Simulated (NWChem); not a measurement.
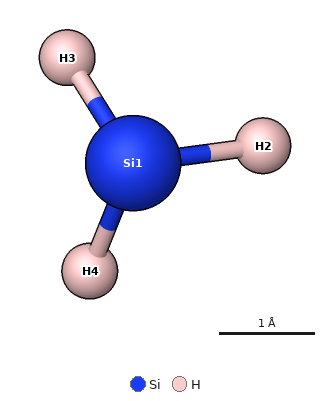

Figure 1. The starting structure (ball-and-stick view, seen on its broad side; atoms are numbered from 1 in the order of the input). Bond lengths as drawn: H–Si 1.55 Å.

**SiH₃ (charge −1): geometry relaxation (part 1 of 4)**

The run: geometry relaxation of SiH₃, charge −1. Method and program: B3LYP/def2-SVP, RKS (NWChem 7.3.0).

The geometry comes from this level: PBE0-D4/def2-TZVPD.

Log
```
Northwest Computational Chemistry Package (NWChem) 7.3.0
             --------------------------------------------------------

           Job information
           ---------------

    nwchem branch   = 7.3.0
    use scalapack   = T
    input           = sp.nw
    prefix          = sp.
    data base       = ./sp.db
    status          = startup
    nproc           =        1

           Memory information
           ------------------

    heap     =     72089598 doubles =      550.0 Mbytes
    stack    =     72089595 doubles =      550.0 Mbytes
    global   =    144179200 doubles =     1100.0 Mbytes (distinct from heap & stack)
    total    =    288358393 doubles =     2200.0 Mbytes
    verify   = yes
    hardfail = no

           Directory information
           ---------------------

  0 permanent = .
  0 scratch   = .

                                NWChem Input Module
                                -------------------

 Scaling coordinates for geometry "geometry" by  1.889725989
 (inverse scale =  0.529177249)

 C3  symmetry detected

          ------
          auto-z
          ------
  Looking for out-of-plane bends
  no constraints, skipping    0.0000000000000000
  no constraints, skipping    0.0000000000000000

                             Geometry "geometry" -> ""
                             -------------------------

 Output coordinates in angstroms (scale by  1.889725989 to convert to a.u.)

  No.       Tag          Charge          X              Y              Z
 ---- ---------------- ---------- -------------- -------------- --------------
    1 Si                  14.0000     0.00000000     0.00000000     0.14588043
    2 H                    1.0000     1.03392643    -0.79794874    -0.68077536
    3 H                    1.0000     0.17408066     1.29438092    -0.68077536
    4 H                    1.0000    -1.20800709    -0.49643218    -0.68077536

      Atomic Mass
      -----------

      Si                27.976930
      H                  1.007825

 Effective nuclear repulsion energy (a.u.)      15.0809850896

            Nuclear Dipole moment (a.u.)
            ----------------------------
        X                 Y               Z
 ---------------- ---------------- ----------------
     0.0000000000    -0.0000000000    -0.0000000000

      Symmetry information
      --------------------

 Group name             C3
 Group number              5
 Group order               3
 No. of unique centers     2

      Symmetry unique atoms

     1    2

                                Z-matrix (autoz)
                                --------

 Units are Angstrom for bonds and degrees for angles

      Type          Name      I     J     K     L     M      Value
      ----------- --------  ----- ----- ----- ----- ----- ----------
    1 Stretch                  1     2                       1.54567
    2 Stretch                  1     3                       1.54567
    3 Stretch                  1     4                       1.54567
    4 Bend                     2     1     3                94.06850
    5 Bend                     2     1     4                94.06850
    6 Bend                     3     1     4                94.06850

            XYZ format geometry
            -------------------
     4
 geometry
 Si                    0.00000000     0.00000000     0.14588043
 H                     1.03392643    -0.79794874    -0.68077536
 H                     0.17408066     1.29438092    -0.68077536
 H                    -1.20800709    -0.49643218    -0.68077536

 ==============================================================================
                                internuclear distances
 ------------------------------------------------------------------------------
       center one      |      center two      | atomic units |  angstroms
 ------------------------------------------------------------------------------
    2 H                |   1 Si               |     2.92089  |     1.54567
    3 H                |   1 Si               |     2.92089  |     1.54567
    4 H                |   1 Si               |     2.92089  |     1.54567
 ------------------------------------------------------------------------------
                         number of included internuclear distances:          3
 ==============================================================================

 ==============================================================================
                                 internuclear angles
 ------------------------------------------------------------------------------
        center 1       |       center 2       |       center 3       |  degrees
 ------------------------------------------------------------------------------
    2 H                |   1 Si               |   3 H                |    94.07
    2 H                |   1 Si               |   4 H                |    94.07
    3 H                |   1 Si               |   4 H                |    94.07
 ------------------------------------------------------------------------------
                            number of included internuclear angles:          3
 ==============================================================================

 Summary of "ao basis" -> "" (spherical)
 ------------------------------------------------------------------------------
       Tag                 Description            Shells   Functions and Types
 ---------------- ------------------------------  ------  ---------------------
 *                          def2-SVP                  on all atoms

                           NWChem Geometry Optimization
                           ----------------------------

  no constraints, skipping    0.0000000000000000
 maximum gradient threshold         (gmax) =   0.000015
 rms gradient threshold             (grms) =   0.000010
 maximum cartesian step threshold   (xmax) =   0.000060
 rms cartesian step threshold       (xrms) =   0.000040
 fixed trust radius                (trust) =   0.300000
 maximum step size to saddle      (sadstp) =   0.100000
 energy precision                  (eprec) =   5.0D-06
 maximum number of steps          (nptopt) =   40
 initial hessian option           (inhess) =    0
 line search option               (linopt) =    1
 hessian update option            (modupd) =    1
 saddle point option              (modsad) =    0
 initial eigen-mode to follow     (moddir) =    0
 initial variable to follow       (vardir) =    0
 follow first negative mode     (firstneg) =    T
 apply conjugacy                    (opcg) =    F
 source of zmatrix                         =   autoz

          -------------------
          Energy Minimization
          -------------------

 Names of Z-matrix variables
    1              2              3              4              5
    6

 Variables with the same non-blank name are constrained to be equal

 Using diagonal initial Hessian
 Scaling for Hessian diagonals: bonds = 1.00  angles = 0.25  torsions = 0.10

          --------
          Step   0
          --------

                         Geometry "geometry" -> "geometry"
                         ---------------------------------

 Output coordinates in angstroms (scale by  1.889725989 to convert to a.u.)

  No.       Tag          Charge          X              Y              Z
 ---- ---------------- ---------- -------------- -------------- --------------
    1 Si                  14.0000     0.00000000     0.00000000     0.14588043
    2 H                    1.0000     1.03392643    -0.79794874    -0.68077536
    3 H                    1.0000     0.17408066     1.29438092    -0.68077536
    4 H                    1.0000    -1.20800709    -0.49643218    -0.68077536

      Atomic Mass
      -----------

      Si                27.976930
      H                  1.007825

 Effective nuclear repulsion energy (a.u.)      15.0809850896

            Nuclear Dipole moment (a.u.)
            ----------------------------
        X                 Y               Z
 ---------------- ---------------- ----------------
     0.0000000000    -0.0000000000    -0.0000000000

      Symmetry information
      --------------------

 Group name             C3
 Group number              5
 Group order               3
 No. of unique centers     2

      Symmetry unique atoms

     1    2

                                 NWChem DFT Module
                                 -----------------

                      Basis "ao basis" -> "ao basis" (spherical)
                      -----
  [basis functions not shown]

 Summary of "ao basis" -> "ao basis" (spherical)
 ------------------------------------------------------------------------------
       Tag                 Description            Shells   Functions and Types
 ---------------- ------------------------------  ------  ---------------------
 Si                         def2-SVP                 8       18   4s3p1d
 H                          def2-SVP                 3        5   2s1p

  Caching 1-el integrals
  Rotation of axis
   Time after variat. SCF:      0.1

     ---------------------------------------------
      Total Density - Mulliken Population Analysis
     ---------------------------------------------

    Atom       Charge   Shell Charges
 -----------   ------   -------------------------------------------------------
    1 Si  14    13.87   2.00  1.97  0.67  1.16  5.84  0.63  1.56  0.05
    2 H    1     1.38   0.70  0.67  0.01
    3 H    1     1.38   0.70  0.67  0.01
    4 H    1     1.38   0.70  0.67  0.01
   Time prior to 1st pass:      0.1

           Memory utilization after 1st SCF pass:
           Heap Space remaining (MW):       37.89            37894198
          Stack Space remaining (MW):       72.09            72089268

   convergence    iter        energy       DeltaE   RMS-Dens  Diis-err    time
 ---------------- ----- ----------------- --------- --------- ---------  ------
 d= 0,ls=0.0,diis     1   -291.0552639654 -3.06D+02  8.73D-02  1.11D+00     0.2
 d= 0,ls=0.0,diis     2   -291.1230959639 -6.78D-02  3.93D-02  3.86D-01     0.3
 d= 0,ls=0.0,diis     3   -291.1950827712 -7.20D-02  5.44D-03  8.00D-03     0.4
 d= 0,ls=0.0,diis     4   -291.1968729156 -1.79D-03  3.72D-04  7.16D-05     0.5
 d= 0,ls=0.0,diis     5   -291.1968925494 -1.96D-05  5.09D-05  9.86D-07     0.5
 d= 0,ls=0.0,diis     6   -291.1968927580 -2.09D-07  5.06D-06  3.14D-09     0.6
 d= 0,ls=0.0,diis     7   -291.1968927588 -7.82D-10  3.57D-07  9.87D-12     0.7

         Total DFT energy =     -291.196892758769
      One electron energy =     -437.231780083675
           Coulomb energy =      153.149551848561
    Exchange-Corr. energy =      -22.195649613226
 Nuclear repulsion energy =       15.080985089570

 Numeric. integr. density =       17.999999540300

     Total iterative time =      0.6s

                  Occupations of the irreducible representations
                  ----------------------------------------------

                     irrep           alpha         beta
                     --------     --------     --------
                     a                 5.0          5.0
                     e+                4.0          4.0
                     e-                0.0          0.0

     ---------------------------------------------
      Total Density - Mulliken Population Analysis
     ---------------------------------------------

    Atom       Charge   Shell Charges
 -----------   ------   -------------------------------------------------------
    1 Si  14    14.24   2.00  1.98  1.06  0.63  5.92  1.13  1.42  0.09
    2 H    1     1.25   0.72  0.52  0.01
    3 H    1     1.25   0.72  0.52  0.01
    4 H    1     1.25   0.72  0.52  0.01

     -------------------------------------------
      Total Density - Lowdin Population Analysis
     -------------------------------------------

    Atom       Charge   Shell Charges
 -----------   ------   -------------------------------------------------------
    1 Si  14    14.44   2.00  1.95  0.83  0.61  5.81  1.23  1.85  0.16
    2 H    1     1.19   0.66  0.51  0.02
    3 H    1     1.19   0.66  0.51  0.02
    4 H    1     1.19   0.66  0.51  0.02
  Rotation of axis

                         DFT ENERGY GRADIENTS

    atom               coordinates                        gradient
                 x          y          z           x          y          z
   1 Si      0.000000   0.000000   0.275674    0.000000   0.000000  -0.008449
   2 H       1.953838  -1.507904  -1.286479   -0.001990   0.001537   0.002816
   3 H       0.328965   2.446025  -1.286479   -0.000335  -0.002492   0.002816
   4 H      -2.282802  -0.938121  -1.286479    0.002326   0.000955   0.002816

  no constraints, skipping    0.0000000000000000

@ ---- ---------------- -------- -------- -------- -------- -------- --------
@    0    -291.19689276  0.0D+00  0.00363  0.00270  0.00000  0.00000      0.8

                                Z-matrix (autoz)
                                --------

 Units are Angstrom for bonds and degrees for angles

      Type          Name      I     J     K     L     M      Value     Gradient
      ----------- --------  ----- ----- ----- ----- ----- ---------- ----------
    1 Stretch                  1     2                       1.54567   -0.00363
    2 Stretch                  1     3                       1.54567   -0.00363
    3 Stretch                  1     4                       1.54567   -0.00363
    4 Bend                     2     1     3                94.06850    0.00118
    5 Bend                     2     1     4                94.06850    0.00118
    6 Bend                     3     1     4                94.06850    0.00118

  no constraints, skipping    0.0000000000000000
  no constraints, skipping    0.0000000000000000
  no constraints, skipping    0.0000000000000000
  no constraints, skipping    0.0000000000000000

                                 NWChem DFT Module
                                 -----------------

  Caching 1-el integrals
  Rotation of axis
   Time after variat. SCF:      0.8

     ---------------------------------------------
      Total Density - Mulliken Population Analysis
     ---------------------------------------------

    Atom       Charge   Shell Charges
 -----------   ------   -------------------------------------------------------
    1 Si  14    14.24   2.00  1.98  1.06  0.64  5.92  1.12  1.42  0.09
    2 H    1     1.25   0.73  0.52  0.01
    3 H    1     1.25   0.73  0.52  0.01
    4 H    1     1.25   0.73  0.52  0.01
   Time prior to 1st pass:      0.8

           Memory utilization after 1st SCF pass:
           Heap Space remaining (MW):       37.89            37894198
          Stack Space remaining (MW):       72.09            72089268

   convergence    iter        energy       DeltaE   RMS-Dens  Diis-err    time
 ---------------- ----- ----------------- --------- --------- ---------  ------
 d= 0,ls=0.0,diis     1   -291.1970238831 -3.06D+02  7.37D-04  9.27D-05     1.0
 d= 0,ls=0.0,diis     2   -291.1970431259 -1.92D-05  1.24D-04  5.31D-06     1.0
 d= 0,ls=0.0,diis     3   -291.1970441082 -9.82D-07  3.77D-05  8.06D-07     1.1
 d= 0,ls=0.0,diis     4   -291.1970443017 -1.93D-07  1.22D-05  1.92D-08     1.2
 d= 0,ls=0.0,diis     5   -291.1970443057 -4.06D-09  1.56D-06  1.01D-09     1.3
```

Cost: the NWChem run behind this (4 atoms in its input) took 3.9 s of wall time on one thread of Intel Xeon Platinum 8375C (Ice Lake). Launch command: `nwchem sp.nw > sp.out`. The host was shared with other jobs, which can slow a run.
